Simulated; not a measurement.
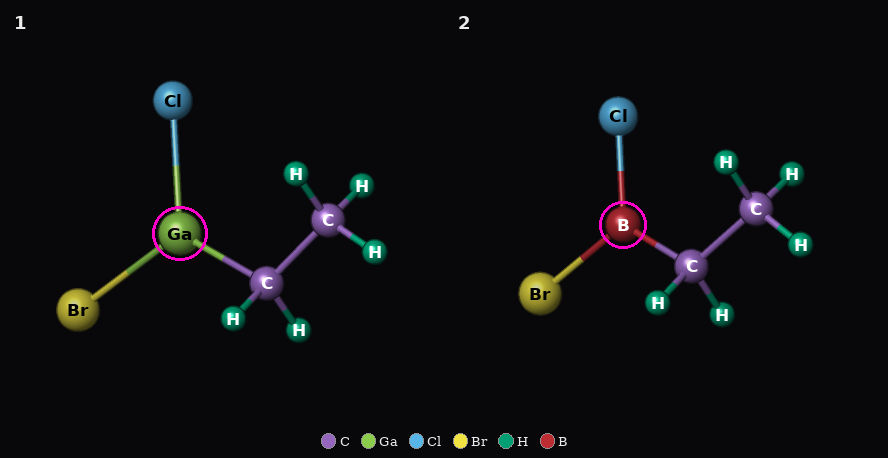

2 molecules with one skeleton, seen from the same side and at one scale; the atom that differs is circled. Charge 0, singlet. Computed geometries: PBE0-D4/def2-TZVP optimisations, one conformation each. Properties computed with an electronic-structure code.

One atom differs, called X below: Ga in panel 1, B in panel 2. Their formulas are C2H5BrClGa (`C[CH2][Ga]([Cl])[Br]`), C2H5BBrCl (`CCB(Cl)Br`).

> In which is the length of X–Cl larger (PBE0-D4/def2-TZVP)?

In panel 1 (X = Ga).

> In which is the length of X–C larger (PBE0-D4/def2-TZVP)?

In panel 1 (X = Ga).

Give the values. With PBE0-D4/def2-TZVP: length of X–Br (Å), length of X–C (Å), length of X–Cl (Å), angle C–X–Br (°). With B3LYP-D4/def2-TZVPP: dipole moment (D), HOMO energy (Kohn–Sham orbital) (eV), HOMO–LUMO gap (eV).

```tsv
quantity	1 (Ga)	2 (B)	2 − 1
length of X–Br (Å)	2.286	1.919	−0.367
length of X–C (Å)	1.958	1.556	−0.402
length of X–Cl (Å)	2.143	1.744	−0.399
angle C–X–Br (°)	123.6	119.5	−4.1
dipole moment (D)	2.92	1.49	−1.43
HOMO energy (Kohn–Sham orbital) (eV)	−7.96	−8.06	−0.10
HOMO–LUMO gap (eV)	6.45	6.55	+0.10
```

Wall time of the runs with 10 atoms in the input: B3LYP-D4/def2-TZVPP single point (2 runs), 6 to 10 s each; PBE0-D4/def2-TZVP relaxation (2 runs), 33 to 89 s each. They ran on 4 threads of Arm Neoverse V1 (where recorded). Each time covers all that its run computed. Some hosts were shared, so the times are rough. The program was a development build.
